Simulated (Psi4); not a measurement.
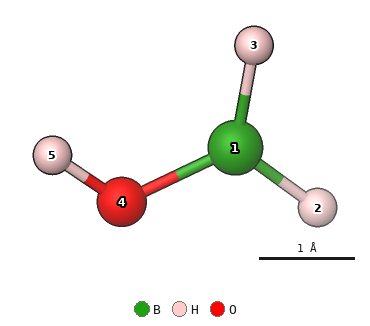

Fig. 1: The input geometry (ball-and-stick view, seen at a tilt; atoms are numbered from 1 in the order of the input). Bond lengths as drawn: B–H 1.17 to 1.18 Å, B–O 1.33 Å and H–O 0.96 Å.

**Energy and gradient calculation, with input and output: BH$_{3}$O**

BH$_{3}$O (BH2(OH)), SMILES [H]B([H])O, computed with BP86/def2-SVPD, RKS (Psi4 1.11).

The geometry comes from this level: GFN2-xTB.

## The input (run.py)
```python
import psi4

psi4.set_memory(1600000000)
psi4.set_num_threads(1)
psi4.set_output_file('psi4.out', False)

mol = psi4.geometry("""
0 1
B
H 1 1.171681
H 1 1.181775 2 121.43273
O 1 1.325368 2 115.78988 3 179.79379
H 4 0.958372 1 117.87764 2 -179.78919
symmetry c1
no_reorient
no_com
""")

psi4.set_options({
    'basis': 'def2-SVPD',
    'puream': True,
    'e_convergence': 1e-09,
    'd_convergence': 1e-08,
    'scf_type': 'pk',
    'dft_radial_points': 99,
    'dft_spherical_points': 590,
})

energy_value, wavefunction = psi4.gradient('bp86', return_wfn=True)
print('gradient / Eh bohr^-1')
print(energy_value.np.round(6))
print(f'energy = {wavefunction.energy():.10f} Eh')
```

Launched with:
```bash
python run.py
```

## The program's output
```
Psi4 1.11 release

gradient() will perform analytic gradient computation.

   => Loading Basis Set <=

    Name: DEF2-SVPD
    Role: ORBITAL
    Keyword: BASIS

         ---------------------------------------------------------
                                   SCF
                              RKS Reference
                        1 Threads,   1525 MiB Core
         ---------------------------------------------------------

  ==> Geometry <==

    Molecular point group: c1
    Full point group: C1

    Geometry (in Angstrom), charge = 0, multiplicity = 1:

       Center              X                  Y                   Z               Mass
    ------------   -----------------  -----------------  -----------------  -----------------
         B           -0.002540771832     0.643043589309     0.340012453521    11.009305360000
         H           -0.002540771832     0.643043589309     1.511693453521     1.007825032230
         H           -0.002540771832     1.651396692642    -0.276279822614     1.007825032230
         O            0.001754157397    -0.550304238612    -0.236618147993    15.994914619570
         H            0.004996742392    -0.585208994976    -1.194348816819     1.007825032230

  Running in c1 symmetry.

  Rotational constants: A =      6.09441  B =      1.04533  C =      0.89228 [cm^-1]
  Rotational constants: A = 182705.95976  B =  31338.22316  C =  26750.01295 [MHz]
  Nuclear repulsion =   30.808507027558850

  Charge       = 0
  Multiplicity = 1
  Electrons    = 16
  Nalpha       = 8
  Nbeta        = 8

  ==> Algorithm <==

  SCF Algorithm Type is PK.
  DIIS enabled.
  MOM disabled.
  Fractional occupation disabled.
  Guess Type is SAD.
  Energy threshold   = 1.00e-09
  Density threshold  = 1.00e-08
  Integral threshold = 1.00e-12

  ==> Primary Basis <==

  Basis Set: DEF2-SVPD
    Blend: DEF2-SVPD
    Number of shells: 29
    Number of basis functions: 67
    Number of Cartesian functions: 71
    Spherical Harmonics?: true
    Max angular momentum: 2

  ==> DFT Potential <==

   => LibXC <=

    Version 7.1.2

   => Composite Functional: BP86 <=

    BP86 GGA Exchange-Correlation Functional

    Deriv               =              1
    GGA                 =           TRUE
    Meta                =          FALSE

    Exchange Hybrid     =          FALSE
    MP2 Hybrid          =          FALSE

   => Exchange Functionals <=

    1.0000     XC_GGA_X_B88

   => Correlation Functionals <=

    1.0000     XC_GGA_C_P86

   => LibXC Density Thresholds  <==

    XC_GGA_C_P86:  1.00E-15
    XC_GGA_X_B88:  1.00E-15

   => Molecular Quadrature <=

    Radial Scheme          =       TREUTLER
    Pruning Scheme         =           NONE
    Nuclear Scheme         =       TREUTLER

    Blocking Scheme        =         OCTREE
    BS radius alpha        =              1
    Pruning alpha          =              1
    Radial Points          =             99
    Spherical Points       =            590
    Total Points           =         282635
    Total Blocks           =           2080
    Max Points             =            256
    Max Functions          =             67
    Weights Tolerance      =       1.00E-15

  ==> Integral Setup <==

  Using in-core PK algorithm.
   Calculation information:
      Number of atoms:                   5
      Number of AO shells:              29
      Number of primitives:             47
      Number of atomic orbitals:        71
      Number of basis functions:        67

      Integral cutoff                 1.00e-12
      Number of threads:                 1

  Performing in-core PK
  Using 5191562 doubles for integral storage.
  We computed 94830 shell quartets total.
  Whereas there are 94830 unique shell quartets.

  ==> DiskJK: Disk-Based J/K Matrices <==

    J tasked:                  Yes
    K tasked:                   No
    wK tasked:                  No
    Memory [MiB]:              600
    Schwarz Cutoff:          1E-12

  Cached 100.0% of DFT collocation blocks in 0.531 [GiB].

  Minimum eigenvalue in the overlap matrix is 6.3289024170E-04.
  Reciprocal condition number of the overlap matrix is 9.0438971689E-05.
    Using symmetric orthogonalization.

  ==> Pre-Iterations <==

  SCF Guess: Superposition of Atomic Densities via on-the-fly atomic UHF (no occupation information).

   -------------------------
    Irrep   Nso     Nmo
   -------------------------
     A         67      67
   -------------------------
    Total      67      67
   -------------------------

  ==> Iterations <==

                        Total Energy        Delta E     RMS |[F,P]|

   @RKS iter SAD:  -101.38030235516290   -1.01380e+02   0.00000e+00
   @RKS iter   1:  -101.61171923336326   -2.31417e-01   1.05713e-02 ADIIS/DIIS
   @RKS iter   2:  -100.91313829165369    6.98581e-01   2.17228e-02 ADIIS/DIIS
   @RKS iter   3:  -101.81645546683944   -9.03317e-01   2.23895e-03 ADIIS/DIIS
   @RKS iter   4:  -101.82877776332720   -1.23223e-02   8.97471e-04 ADIIS/DIIS
   @RKS iter   5:  -101.83075916819470   -1.98140e-03   1.00705e-04 ADIIS/DIIS
   @RKS iter   6:  -101.83078459785870   -2.54297e-05   1.64401e-05 DIIS
   @RKS iter   7:  -101.83078508492375   -4.87065e-07   2.02749e-06 DIIS
   @RKS iter   8:  -101.83078509271408   -7.79033e-09   4.05020e-07 DIIS
   @RKS iter   9:  -101.83078509387596   -1.16188e-09   5.52465e-08 DIIS
   @RKS iter  10:  -101.83078509388143   -5.47118e-12   6.78074e-09 DIIS
  Energy and wave function converged.

  ==> Post-Iterations <==

   Electrons on quadrature grid:
      Ntotal   =   15.9999999851 ; deviation = -1.488e-08

    Orbital Energies [Eh]
    ---------------------

    Doubly Occupied:

       1A    -18.822203     2A     -6.544905     3A     -0.955052
       4A     -0.541384     5A     -0.410694     6A     -0.365029
       7A     -0.345055     8A     -0.271215

    Virtual:

       9A     -0.051500    10A     -0.008727    11A      0.041469
      12A      0.077923    13A      0.096827    14A      0.100767
      15A      0.110477    16A      0.128974    17A      0.133826
      18A      0.174161    19A      0.190975    20A      0.224977
      21A      0.230065    22A      0.269140    23A      0.280756
      24A      0.282984    25A      0.287874    26A      0.322651
      27A      0.345643    28A      0.351624    29A      0.369485
      30A      0.385134    31A      0.404892    32A      0.426479
      33A      0.439955    34A      0.499793    35A      0.520165
      36A      0.531905    37A      0.566654    38A      0.607427
      39A      0.632640    40A      0.658981    41A      0.801442
      42A      0.922464    43A      0.959164    44A      1.020495
      45A      1.084136    46A      1.128288    47A      1.242316
      48A      1.350032    49A      1.393465    50A      1.448523
      51A      1.500846    52A      1.613714    53A      1.653715
      54A      1.707405    55A      1.808883    56A      1.888620
      57A      1.955921    58A      1.983776    59A      2.188326
      60A      2.240215    61A      2.552872    62A      2.637644
      63A      2.803686    64A      2.928726    65A      3.100794
      66A      3.356873    67A      3.775341

    Final Occupation by Irrep:
              A
    DOCC [     8 ]
    NA   [     8 ]
    NB   [     8 ]

  @RKS Final Energy:  -101.83078509388143

   => Energetics <=

    Nuclear Repulsion Energy =             30.8085070275588500
    One-Electron Energy =                -198.8979182627892328
    Two-Electron Energy =                  80.0184180954644404
    DFT Exchange-Correlation Energy =     -13.7597919541154834
    Empirical Dispersion Energy =           0.0000000000000000
    VV10 Nonlocal Energy =                  0.0000000000000000
    Total Energy =                       -101.8307850938814312

Computation Completed

Properties will be evaluated at   0.000000,   0.000000,   0.000000 [a0]

Properties computed using the SCF density matrix

 Multipole Moments:

 ------------------------------------------------------------------------------------
     Multipole            Electronic (a.u.)      Nuclear  (a.u.)        Total (a.u.)
 ------------------------------------------------------------------------------------

 L = 1.  Multiply by 2.5417464519 to convert [e a0] to [Debye]
 Dipole X            :         -0.0011338            0.0023520            0.0012181
 Dipole Y            :         -1.0015654            0.9864660           -0.0150994
 Dipole Z            :         -0.3588683           -0.2868946           -0.6457629
 Magnitude           :                                                    0.6459406

 ------------------------------------------------------------------------------------

	total time  =          5 seconds =       0.08 minutes

         ------------------------------------------------------------
                                   SCF GRAD
         ------------------------------------------------------------

  ==> Geometry <==

    Molecular point group: c1
    Full point group: C1

    Geometry (in Angstrom), charge = 0, multiplicity = 1:

       Center              X                  Y                   Z               Mass
    ------------   -----------------  -----------------  -----------------  -----------------
         B           -0.002540771832     0.643043589309     0.340012453521    11.009305360000
         H           -0.002540771832     0.643043589309     1.511693453521     1.007825032230
         H           -0.002540771832     1.651396692642    -0.276279822614     1.007825032230
         O            0.001754157397    -0.550304238612    -0.236618147993    15.994914619570
         H            0.004996742392    -0.585208994976    -1.194348816819     1.007825032230

  Nuclear repulsion =   30.808507027558850

  ==> Basis Set <==

  Basis Set: DEF2-SVPD
    Blend: DEF2-SVPD
    Number of shells: 29
    Number of basis functions: 67
    Number of Cartesian functions: 71
    Spherical Harmonics?: true
    Max angular momentum: 2

  ==> DirectJKGrad: Integral-Direct SCF Gradients <==

    Gradient:                    1
    J tasked:                  Yes
    K tasked:                   No
    wK tasked:                  No
    Integrals threads:           1
    Schwarz Cutoff:          1E-12

  ==> DFT Potential <==

   => LibXC <=

    Version 7.1.2

   => Composite Functional: BP86 <=

    BP86 GGA Exchange-Correlation Functional

    Deriv               =              1
    GGA                 =           TRUE
    Meta                =          FALSE

    Exchange Hybrid     =          FALSE
    MP2 Hybrid          =          FALSE

   => Exchange Functionals <=

    1.0000     XC_GGA_X_B88

   => Correlation Functionals <=

    1.0000     XC_GGA_C_P86

   => LibXC Density Thresholds  <==

    XC_GGA_C_P86:  1.00E-15
    XC_GGA_X_B88:  1.00E-15

   => Molecular Quadrature <=

    Radial Scheme          =       TREUTLER
    Pruning Scheme         =           NONE
    Nuclear Scheme         =       TREUTLER

    Blocking Scheme        =         OCTREE
    BS radius alpha        =              1
    Pruning alpha          =              1
    Radial Points          =             99
    Spherical Points       =            590
    Total Points           =         282635
    Total Blocks           =           2080
    Max Points             =            256
    Max Functions          =             67
    Weights Tolerance      =       1.00E-15

  -Total Gradient:
     Atom            X                  Y                   Z
    ------   -----------------  -----------------  -----------------
       1       -0.000203429948    -0.013183198949    -0.003857451226
       2        0.000141355648    -0.000479787523    -0.020946618406
       3        0.000083328320    -0.013337483752     0.011061694980
       4       -0.000041987990     0.029248657012    -0.000948566066
       5        0.000020765045    -0.002248367655     0.014690006887

	total time  =          1 seconds =       0.02 minutes
```

## Standard output
```
gradient / Eh bohr^-1
[[-2.0300e-04 -1.3183e-02 -3.8570e-03]
 [ 1.4100e-04 -4.8000e-04 -2.0947e-02]
 [ 8.3000e-05 -1.3337e-02  1.1062e-02]
 [-4.2000e-05  2.9249e-02 -9.4900e-04]
 [ 2.1000e-05 -2.2480e-03  1.4690e-02]]
energy = -101.8307850939 Eh
```

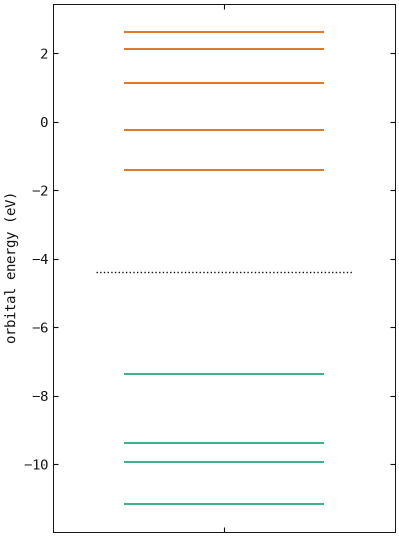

Fig. 2: Orbital energies near the frontier; the dotted line parts filled from empty levels, and levels within 0.02 eV of each other stand side by side. Highest filled −7.38 eV, lowest empty −1.40 eV, 5.98 eV apart.

## Results in brief

- outcome: converged
- total energy: −101.830785 hartree
- basis functions: 67
- largest force: 1.505 eV/Å
- HOMO: −7.38 eV
- LUMO: −1.40 eV
- dipole moment: 1.64 D
- hardware: 1 thread of INTEL XEON PLATINUM @ 2.30GHz (Emerald Rapids), 24 GiB of memory available, shared host
- wall time: 7.2 s
- peak memory: 0.8 GiB
